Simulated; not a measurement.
## Electronic structure of BH₆NOSi (SMILES NB[SiH2]O) in real space

```xyz
10

N    -1.3264    1.3475   -0.0144
B    -0.6504    0.2585   -0.5418
Si    0.7237   -0.7464    0.5430
O     2.1311   -1.0150   -0.2966
H    -2.0297    1.8607   -0.5213
H    -1.1616    1.7102    0.9104
H    -0.9286   -0.0646   -1.6663
H     0.1420   -2.0438    1.0133
H     1.1445    0.0024    1.7617
H     2.0384   -1.3606   -1.1851
```

Geometry: PBE0-D4/def2-TZVP.

Theory: RKS PBE0-D4/def2-TZVPP.

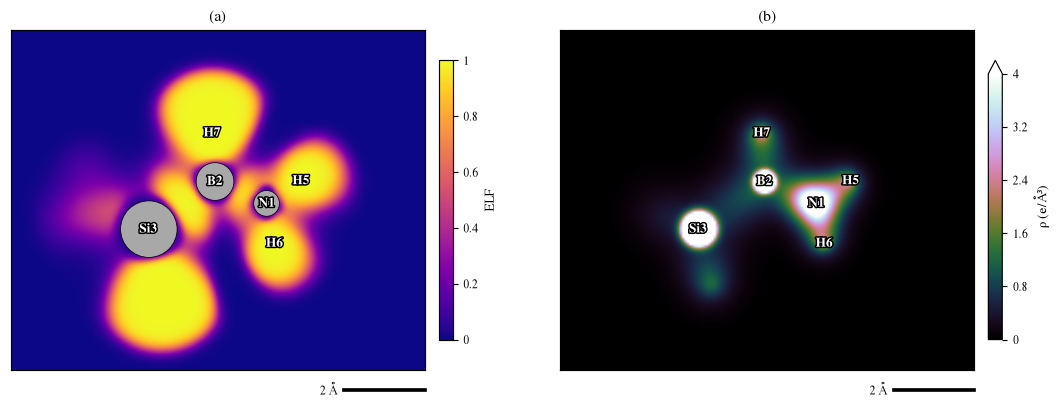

Figure 1. (a) electron localisation function; (b) electron density on the plane of atoms B2, N1 and H6. Grey discs cover the atomic cores in the ELF map.

> What does the map show?

- The plane passes through N, B, Si and H nuclei.
- B–N (1.39 Å): ρ at the midpoint is about 2 e/Å³; the ELF peaks at about 0.90 between the atoms (a short, strongly polar bond).
- Si–B (2.02 Å): ρ is about 0.82 e/Å³ halfway; the ELF peaks at about 1 between the atoms, as expected for a covalent bond.
- N–H (1.01 Å): ρ is about 3 e/Å³ halfway; the ELF climbs to about 1 towards the hydrogen, as it does in any bond to H (an ordinary covalent bond to hydrogen).
- B–H (1.20 Å): the density is about 1.2 e/Å³ at the midpoint; the ELF climbs to about 1 towards the hydrogen (a covalent bond by its length).

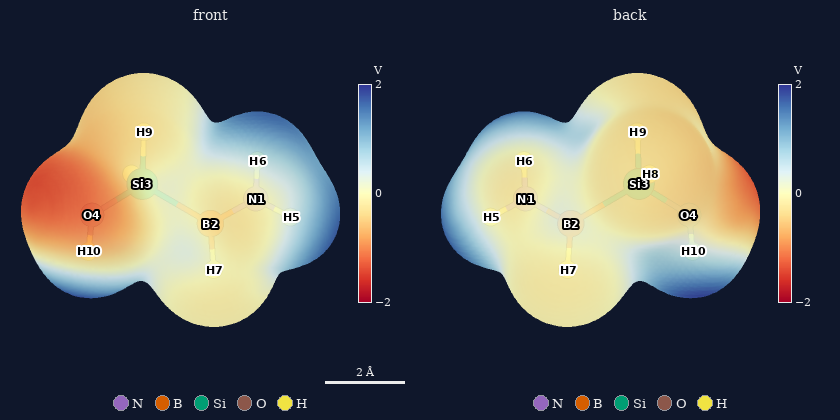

Figure 2. The electrostatic potential painted on the density surface at 0.001 e/bohr³, seen from the front and from behind; red is negative and blue positive.

> Describe the electrostatic potential map.

The most negative region (about −1.4 V) lies over O4, the most positive (about +1.8 V) over H10. O4 is a likely acceptor of a hydrogen bond.

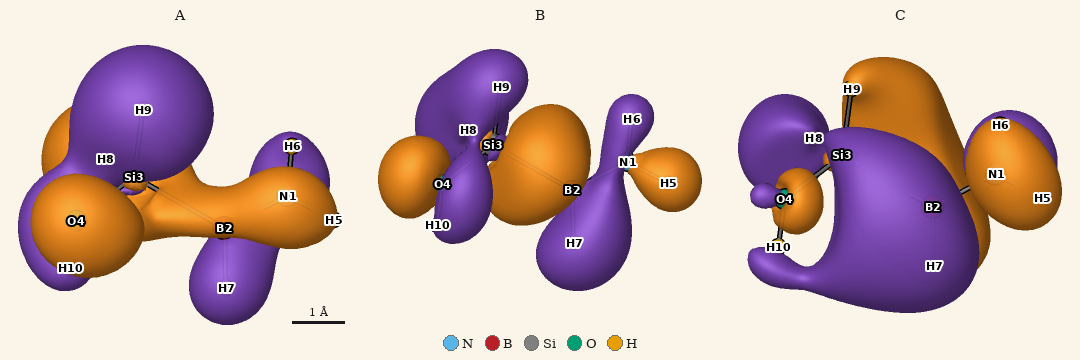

Figure 3. Three frontier orbitals at ±0.06 Å⁻³ᐟ² (orange and purple are the two phases), in no order.

> Order the three orbitals by energy and name them.

A is the HOMO−1 (−8.50 eV). By Hirshfeld shares it lies mainly on Si3 (about 25 %), O4 (about 25 %), H9 (about 15 %), H8 (about 15 %) and N1 (about 5 %). B is the HOMO (−7.46 eV). Its weight (Hirshfeld) is mainly on Si3 (about 30 %), B2 (about 30 %), O4 (about 15 %), H8 (about 10 %) and H7 (about 10 %). C is the LUMO (−0.70 eV). Its weight (Hirshfeld) is mainly on B2 (about 40 %), Si3 (about 25 %) and N1 (about 15 %).

> What is the HOMO–LUMO gap?

6.76 eV between the orbital energies.

Cost: a run of the PBE0-D4/def2-TZVPP single point behind this (10 atoms in its input) took 2.2 s of wall time on 2 threads of AMD EPYC 9R14. Command: `dft run in.yaml --threads 2 --pin off --events-out ev --progress --plain --max-ram 4352MiB`. The host was shared, so the time is rough. The program was a development build.
